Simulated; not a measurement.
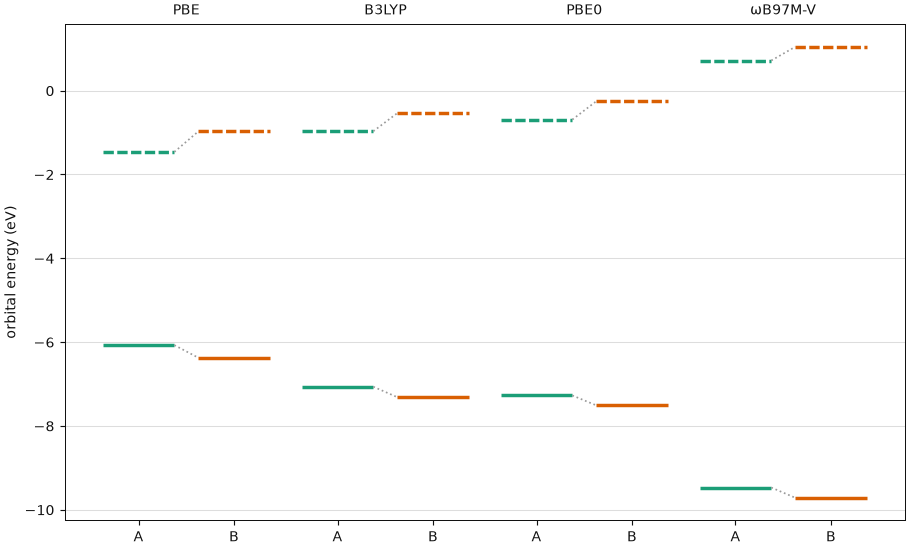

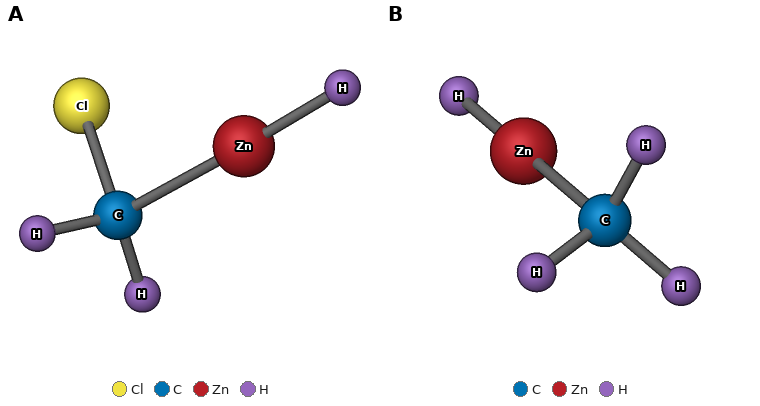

One change: A, CH₃ClZn (SMILES Cl[CH2][ZnH]), becomes B, CH₄Zn (SMILES [CH3][ZnH]). Cl on C is replaced by H. HOMO (solid) and LUMO (dashed) computed in def2-TZVPP at PBE0-D4/def2-TZVP geometries, both minima by their frequencies, gas phase. Empty levels above zero depend strongly on the basis.

Q: What does the change do to HOMO and LUMO?

A: PBE: the HOMO falls by 0.30 eV, the LUMO rises by 0.49 eV, and the separation goes from 4.61 to 5.40 eV. B3LYP: the HOMO falls by 0.25 eV, the LUMO rises by 0.43 eV, and the separation goes from 6.10 to 6.78 eV. PBE0: the HOMO falls by 0.24 eV, the LUMO rises by 0.44 eV, and the separation goes from 6.58 to 7.25 eV. ωB97M-V: the HOMO falls by 0.24 eV, the LUMO rises by 0.33 eV, and the separation goes from 10.19 to 10.76 eV.

Q: Do the functionals agree on the effect?

A: They agree on the direction for both levels; the HOMO shift lies between −0.30 and −0.24 eV and the LUMO shift between 0.33 and 0.49 eV, while the separations themselves differ by up to 5.6 eV between functionals.
